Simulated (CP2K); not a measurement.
# SiS (SMILES [Si-]#[S+]) at HF/STO-3G

What is the energy change on altering one bond length of SiS at HF/STO-3G? 

The results are computed with CP2K 2026.2.

13 further runs of the same task are left out: 10 that didn't finish, 3 set aside as unsound or not needed.

### Step 1. Starting point

The species is SiS (2 atoms), meant as a singlet with charge 0. As SMILES, `[Si-]#[S+]`. Geometry: the measured bond length.

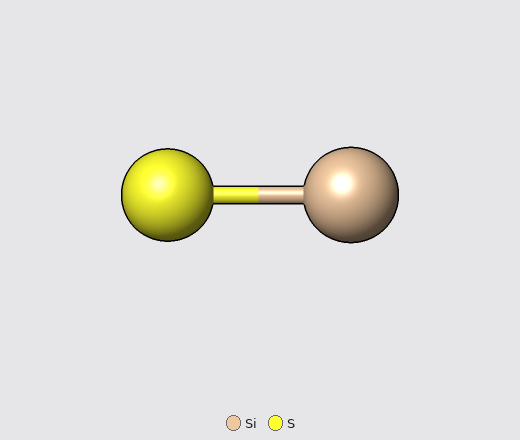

Viewed from a chosen angle; silicon light orange, sulfur yellow.

### Step 2. A single-point energy at HF/STO-3G

Input file mol.inp:

```
&GLOBAL
   PROJECT mol
   RUN_TYPE ENERGY
   PRINT_LEVEL MEDIUM
&END GLOBAL

&FORCE_EVAL
   METHOD QS
   &DFT
      BASIS_SET_FILE_NAME ./sto_3g.basis
      POTENTIAL_FILE_NAME POTENTIAL
      CHARGE 0
      MULTIPLICITY 1
      &QS
         METHOD GAPW
         EPS_DEFAULT 1.0E-10
      &END QS
      # real-space grids
      &MGRID
         CUTOFF 280
         REL_CUTOFF 50
         NGRIDS 4
      &END MGRID
      &POISSON
         PERIODIC NONE
         POISSON_SOLVER MULTIPOLE
      &END POISSON
      &SCF
         SCF_GUESS ATOMIC
         EPS_SCF 1.0E-07
         MAX_SCF 80
         ADDED_MOS 5
         &DIAGONALIZATION
            ALGORITHM STANDARD
         &END DIAGONALIZATION
         &MIXING
            METHOD DIRECT_P_MIXING
            ALPHA 0.4
         &END MIXING
      &END SCF
      # functional
      &XC
         &XC_FUNCTIONAL NONE
         &END XC_FUNCTIONAL
         &HF
            FRACTION 1
            &SCREENING
               EPS_SCHWARZ 1.0E-10
               SCREEN_ON_INITIAL_P F
            &END SCREENING
            &INTERACTION_POTENTIAL
               POTENTIAL_TYPE COULOMB
            &END INTERACTION_POTENTIAL
            &MEMORY
               MAX_MEMORY 1050
            &END MEMORY
         &END HF
      &END XC
      &PRINT
         &MOMENTS
            PERIODIC F
            REFERENCE COM
            MAX_MOMENT 1
         &END MOMENTS
         &MO ON
            ENERGIES T
            OCCUPATION_NUMBERS T
            NDIGITS 6
            &EACH
               QS_SCF 0
            &END EACH
            ADD_LAST NUMERIC
         &END MO
         &LOWDIN ON
         &END LOWDIN
         &HIRSHFELD OFF
         &END HIRSHFELD
      &END PRINT
   &END DFT
   # structure
   &SUBSYS
      &CELL
         ABC [angstrom] 7 7 8.9
         PERIODIC NONE
      &END CELL
      &COORD
         Si     0.000000     0.000000     0.000000
         S      0.000000     0.000000     1.929321
      &END COORD
      &TOPOLOGY
         &CENTER_COORDINATES
         &END CENTER_COORDINATES
      &END TOPOLOGY
      &KIND Si
         BASIS_SET STO-3G
         POTENTIAL ALL
         LEBEDEV_GRID 194
         RADIAL_GRID 100
      &END KIND
      &KIND S
         BASIS_SET STO-3G
         POTENTIAL ALL
         LEBEDEV_GRID 194
         RADIAL_GRID 100
      &END KIND
   &END SUBSYS
&END FORCE_EVAL
```

Run with:

```console
$ OMP_NUM_THREADS=1 cp2k.psmp mol.inp > mol.out
```

Output:

```text
CP2K| version string:                                       CP2K version 2026.2
[...]
 GLOBAL| Method name                                                        CP2K
[...]
 GLOBAL| Run type                                                         ENERGY
[...]
 *** WARNING in qs_environment.F:2210 :: More added MOs requested than     ***
 *** available. The full set of unoccupied MOs will be used. Use           ***
 *** 'ADDED_MOS -1' to always use all available MOs and to get rid of this ***
[...]
 DFT| Spin restricted Kohn-Sham (RKS) calculation                            RKS
 DFT| Multiplicity                                                             1
[...]
 DFT| Charge                                                                   0
[...]
 QS| Method:                                                                GAPW
[...]
 QS| Density cutoff [a.u.]:                                                140.0
[...]
 QS| Relative density cutoff [a.u.]:                                        25.0
[...]
                             - Atoms:                                          2
[...]
                             - Spherical basis functions:                     18
[...]
 Number of electrons:                                                         30
[...]
     1 P_Mix/Diag. 0.40E+00    0.5     0.69785249      -678.3893138576 -6.78E+02
[...]
    13 DIIS/Diag.  0.13E-06    0.1     0.00000008      -678.7425045989 -4.21E-12
  *** SCF run converged in    13 steps ***
[...]
  Overlap energy of the core charge distribution:               0.00000012594340
  Self energy of the core charge distribution:               -297.60389937356763
  Core Hamiltonian energy:                                   -379.82365000636793
  Hartree energy:                                              42.13122948506326
  Exchange-correlation energy:                                  0.00000000000000
  Hartree-Fock Exchange energy:                               -45.72518199697750
[...]
                     Mulliken Population Analysis
 #  Atom  Element  Kind  Atomic population                           Net charge
       1     Si       1         13.700952                              0.299048
       2     S        2         16.299048                             -0.299048
 # Total charge                             30.000000                  0.000000
[...]
  Dipole moment [Debye]
    X=  0.4533678E-10 Y=  0.4535854E-10 Z= -0.2005609E+01  Total=      2.0056092
 ENERGY| Total FORCE_EVAL ( QS ) energy [hartree]           -678.742504598908340
[...]
```

It took 2.2 s on 1 thread of Arm Neoverse V1, shared host; peak memory 0.3 GiB.

### Step 3. The distorted shape, same level

Input file run.inp:

```
&FORCE_EVAL
 METHOD Quickstep
 &DFT
  BASIS_SET_FILE_NAME ./sto_3g.basis
  POTENTIAL_FILE_NAME POTENTIAL
  CHARGE 0
  MULTIPLICITY 1
  &QS
   METHOD GAPW
   EPS_DEFAULT 1.0E-10
  &END
  &MGRID
   CUTOFF 280
   REL_CUTOFF 50
   NGRIDS 4
  &END
  &POISSON
   PERIODIC NONE
   POISSON_SOLVER MULTIPOLE
  &END
  &SCF
   SCF_GUESS ATOMIC
   EPS_SCF 1.0E-06
   MAX_SCF 40
   &OT ON
    MINIMIZER DIIS
    PRECONDITIONER FULL_ALL
   &END
   &OUTER_SCF
    EPS_SCF 1.0E-06
    MAX_SCF 10
   &END
  &END
  &XC
   &XC_FUNCTIONAL NONE
   &END
   &HF
    FRACTION 1
    &SCREENING
     EPS_SCHWARZ 1.0E-10
     SCREEN_ON_INITIAL_P F
    &END
    &INTERACTION_POTENTIAL
     POTENTIAL_TYPE COULOMB
    &END
    &MEMORY
     MAX_MEMORY 1050
    &END
   &END
  &END
  &PRINT
   &MOMENTS
    PERIODIC F
    REFERENCE COM
    MAX_MOMENT 1
   &END
   &MO_CUBES
    NLUMO 1
    NHOMO -1
    WRITE_CUBE F
   &END
   &LOWDIN ON
   &END
   &HIRSHFELD OFF
   &END
   &MO_MOLDEN ON
    NDIGITS 8
    NLUMO 1
   &END
  &END
 &END
 &SUBSYS
  &CELL
   ABC [angstrom] 7 7 10.5
   PERIODIC NONE
  &END
  &COORD
   Si     0.000000     0.000000    -1.543479
   S      0.000000     0.000000     1.929321
  &END
  &TOPOLOGY
   &CENTER_COORDINATES
   &END
  &END
  &KIND Si
   BASIS_SET STO-3G
   POTENTIAL ALL
   LEBEDEV_GRID 194
   RADIAL_GRID 100
  &END
  &KIND S
   BASIS_SET STO-3G
   POTENTIAL ALL
   LEBEDEV_GRID 194
   RADIAL_GRID 100
  &END
 &END
&END

&GLOBAL
 PROJECT_NAME run
 RUN_TYPE ENERGY
 PRINT_LEVEL MEDIUM
&END
```

Run with:

```console
$ OMP_NUM_THREADS=1 cp2k.psmp run.inp > run.out
```

Output:

```text
CP2K| version string:                                       CP2K version 2026.2
[...]
 GLOBAL| Method name                                                        CP2K
[...]
 GLOBAL| Run type                                                         ENERGY
[...]
 DFT| Spin restricted Kohn-Sham (RKS) calculation                            RKS
 DFT| Multiplicity                                                             1
[...]
 DFT| Charge                                                                   0
[...]
 QS| Method:                                                                GAPW
[...]
 QS| Density cutoff [a.u.]:                                                140.0
[...]
 QS| Relative density cutoff [a.u.]:                                        25.0
[...]
                             - Atoms:                                          2
[...]
                             - Spherical basis functions:                     18
[...]
 Number of electrons:                                                         30
[...]
     1 OT DIIS     0.15E+00    0.5     1.70751972      -615.2080282053 -6.15E+02
[...]
    10 OT DIIS     0.15E+00    0.1     0.00000064      -678.4366748451 -4.27E-07
  *** SCF run converged in    10 steps ***
[...]
  Overlap energy of the core charge distribution:               0.00000000000000
  Self energy of the core charge distribution:               -297.60389937356763
  Core Hamiltonian energy:                                   -379.57969193899265
  Hartree energy:                                              42.18918505693038
  Exchange-correlation energy:                                  0.00000000000000
  Hartree-Fock Exchange energy:                               -45.81389012484510
[...]
                     Mulliken Population Analysis
 #  Atom  Element  Kind  Atomic population                           Net charge
       1     Si       1         13.882528                              0.117472
       2     S        2         16.117472                             -0.117472
 # Total charge                             30.000000                 -0.000000
[...]
  Dipole moment [Debye]
    X= -0.2533433E-05 Y=  0.4873729E-06 Z= -0.1986693E+01  Total=      1.9866927
[...]
 HOMO - LUMO gap [eV] :    8.306326
 ENERGY| Total FORCE_EVAL ( QS ) energy [hartree]           -678.436674845137873
[...]
```

Run time: 12 s. Hardware: 1 thread of Arm Neoverse V1, shared host; peak memory 0.33 GiB.

### Step 4. Outcome

At HF/STO-3G:

| quantity | value |
| --- | --- |
| first shape: total energy | -678.74250 Eh |
| first shape: dipole moment | 2.01 D |
| first shape: HOMO energy | -6.09 eV |
| first shape: LUMO energy | 6.61 eV |
| first shape: HOMO–LUMO gap | 12.70 eV |
| distorted shape: total energy | -678.43667 Eh |
| distorted shape: dipole moment | 1.99 D |
| distorted shape: HOMO energy | -2.57 eV |
| distorted shape: LUMO energy | 5.73 eV |
| distorted shape: HOMO–LUMO gap | 8.31 eV |
| energy change with the Si1–S2 bond stretched from 1.929 to 3.473 Å | 8.322 eV |

In words: One bond (distorted shape) is far stretched, which a spin-restricted single reference describes badly; a broken-symmetry solution may lie lower. With the Si1–S2 bond stretched from 1.929 to 3.473 Å the energy rises by 8.32 eV (803 kJ/mol). The first shape isn't relaxed at this level, so the change isn't measured from a minimum. A restricted reference can't describe the breaking bond well at this length. The minimal basis adds a large error of its own.
